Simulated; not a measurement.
## Electronic structure of BrGeH$_{3}$O in real space

The calculation's input:

```
crystal:
  periodic: [false, false, false]
  atoms:
    - { symbol: O, position_ang: [-0.5575, -1.3905, 0.1413] }
    - { symbol: Ge, position_ang: [0.3161, 0.1819, 0.1628] }
    - { symbol: Br, position_ang: [-1.176, 1.9843, -0.0648] }
    - { symbol: H, position_ang: [-0.959, -1.3468, -0.7674] }
    - { symbol: H, position_ang: [1.3368, 0.1943, -1.0256] }
    - { symbol: H, position_ang: [1.0817, 0.3128, 1.5074] }
basis:
  gaussian: { orbitals: def2-mTZVP }
hamiltonian:
  xc: pbe0
  dispersion: d4
relax:
  f_tol: 0.02
  max_steps: 50
output:
  orbitals: {}
```

Run with:

```sh
dft run input.yaml --threads 2 --pin off --max-ram 3072MiB --backend cpu --events-out ev --progress --plain --runs-dir out
```

The fields are those of the run's last geometry, not of the input's.

Computed with RKS PBE0-D4/def2-mTZVP.

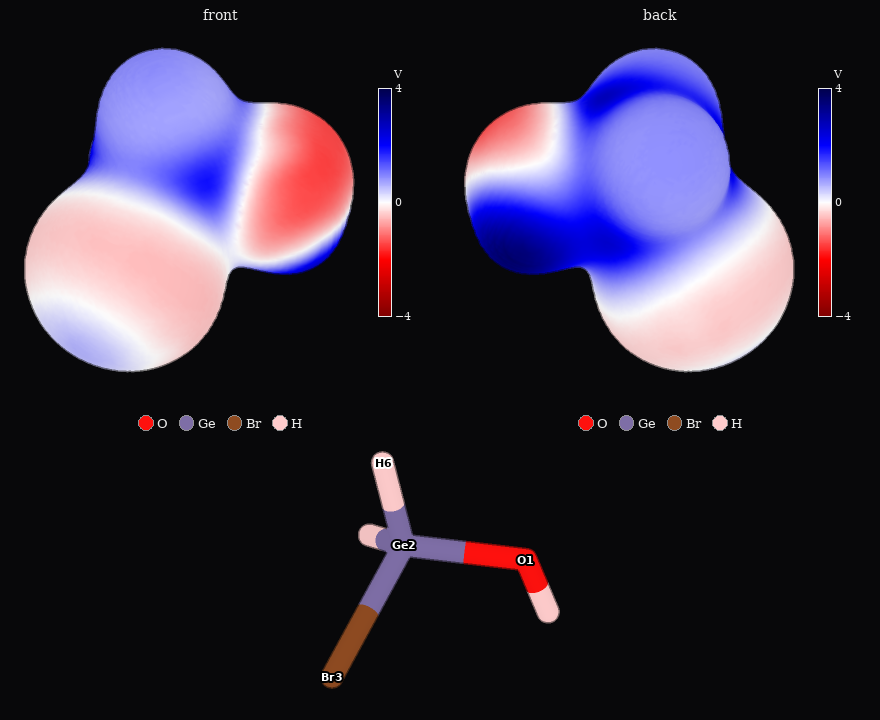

Figure 1. The electrostatic potential painted on the density surface at 0.004 e/bohr³, seen from the front and from behind; red is negative and blue positive. The bare structure is drawn below in the same view.

### Describe the electrostatic potential map.

The most negative region (about −1.4 V, or −32 kcal/mol for a unit charge) lies over O1, the most positive (about +3.6 V, or +83 kcal/mol for a unit charge) over H4. Br3 shows a σ-hole: about +0.6 V, or +14 kcal/mol for a unit charge at the tip opposite its bond, against about −0.4 V, or −9 kcal/mol for a unit charge on its flanks. O1 is a likely acceptor of a hydrogen bond.

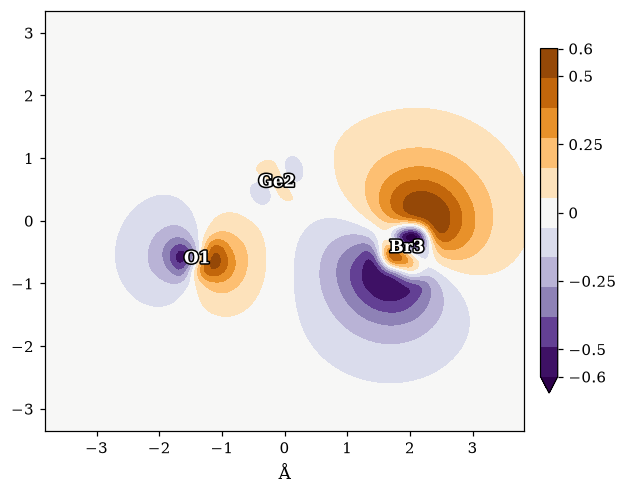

Figure 2. The HOMO−1 on the plane of atoms O1, Ge2 and Br3 (values in Å⁻³ᐟ²; the overall sign is arbitrary).

### What is the character of this orbital?

Its weight (Hirshfeld) is mainly on Br3 (about 85 %) and O1 (about 10 %); largely a lone pair of Br3. Its energy is −8.46 eV.

Timing: the PBE0-D4/def2-mTZVP relaxation behind this (6 atoms in its input) took 24 s of wall time on 2 threads of Intel Xeon Platinum 8175M (Skylake/Cascade Lake), with a peak memory of 0.27 GiB. The host was shared with other jobs. The program was a development build.
